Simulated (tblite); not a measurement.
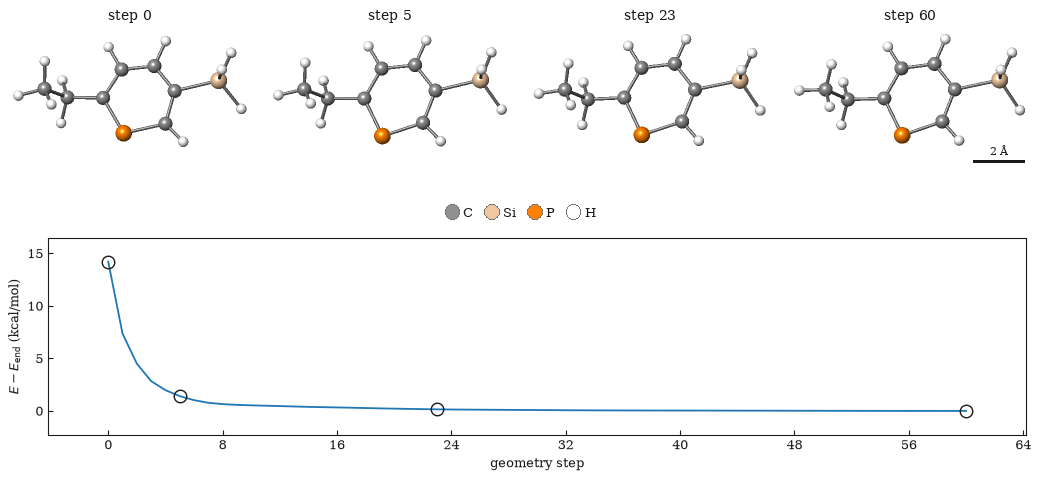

Frames of a relaxation of C7H11PSi, marked on the history of the run. The picture is a ball-and-stick view, seen from a free direction.

The calculation used GFN2-xTB geometry optimisation, gas phase (tblite 0.8.0). 

Question: Describe the path.

Answer: An H atom moves most after the best rigid fit: 0.32 Å. Largest moves by element: H 0.32 Å, C 0.16 Å, P 0.10 Å, Si 0.07 Å. Near-neighbour distances that change, for instance: C–Si 1.852 → 1.891 Å, C–C 1.355 → 1.384 Å, C–H 1.120 → 1.093 Å, C–H 1.109 → 1.084 Å. Bond angles that change, for instance: C–C–P 115.4° → 127.0°, C–P–C 110.5° → 100.4°, P–C–H 123.8° → 115.0°. The energy falls by 14.2 kcal/mol in 60 geometry steps. From step 0 to 5: the P atom moves most (0.12 Å), energy −12.8 kcal/mol. From step 5 to 23: an H atom moves most (0.13 Å), energy −1.26 kcal/mol. From step 23 to 60: an H atom moves most (0.15 Å), energy −0.15 kcal/mol.

```
step  E − E(0), kcal/mol
   0                0.00
   1               -6.85
   2               -9.71
   3              -11.37
   4              -12.23
   5              -12.80
   6              -13.18
   7              -13.44
   8              -13.56
   9              -13.63
  10              -13.68
  13              -13.79
  15              -13.85
  18              -13.94
  21              -14.02
  23              -14.06
  26              -14.09
  28              -14.11
  31              -14.13
  34              -14.16
  36              -14.16
  39              -14.17
  42              -14.18
  44              -14.18
  47              -14.19
  49              -14.19
  52              -14.20
  55              -14.21
  57              -14.21
  60              -14.21
```
